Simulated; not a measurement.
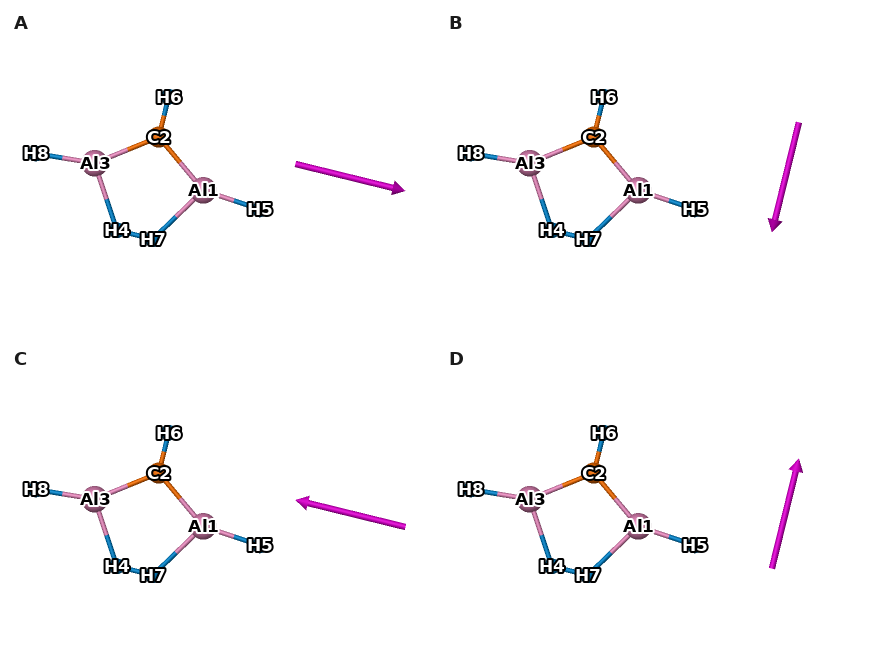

The same molecule four times, each with an arrow. State: neutral, doublet. Computed geometry: PBE-D4/def2-SVP optimisation. No frequency run is at hand to confirm it as a minimum. Method: UKS PBE-D4/def2-SVP.

Which arrow points along the dipole moment, from the negative to the positive end?

B. The dipole moment is 0.79 D; it points from the side of H6 to the side of H4, H7 (the outermost atoms at the two ends).

Cost: the run behind this (8 atoms in its input) took 40 s of wall time on 2 threads of Arm Neoverse V1. The host was shared, so the time is rough. The program was a development build.
